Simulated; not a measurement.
```xyz
9
charge 0, multiplicity 1
C    -0.4260   -0.8876    0.8037
Si    0.4775    0.0261   -0.5028
F     2.0432   -0.0476   -0.2794
Cl    0.0590   -0.6572   -2.3637
C     0.0424    1.8196   -0.4734
N    -0.2689    2.9268   -0.4209
H    -0.1734   -0.4856    1.7877
H    -1.5037   -0.7939    0.6545
H    -0.1616   -1.9469    0.7773
```

What structure does this define?

The molecule is C₂H₃ClFNSi. As SMILES it reads `C[Si@@](F)(Cl)C#N`. It has no ring. Among its groups: nitrile. The point group is C1. Coordination: 1 C tetrahedral; 1 Si tetrahedral; 1 C linear.

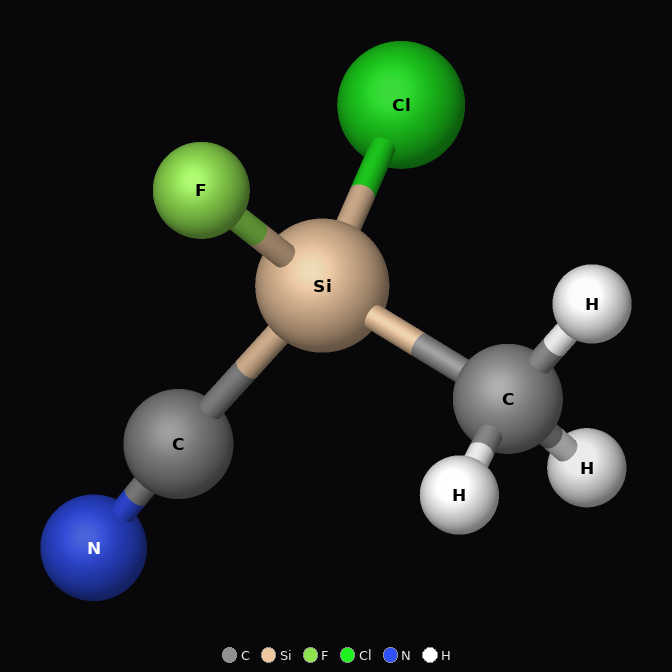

The picture comes from a calculation with the program.

Time and hardware: the CCSD(T)/cc-pV(D+d)Z single point behind this (9 atoms in its input) took 13 s on 2 threads of AMD EPYC 7R13. The host was shared, so the time is rough. The program was a development build.
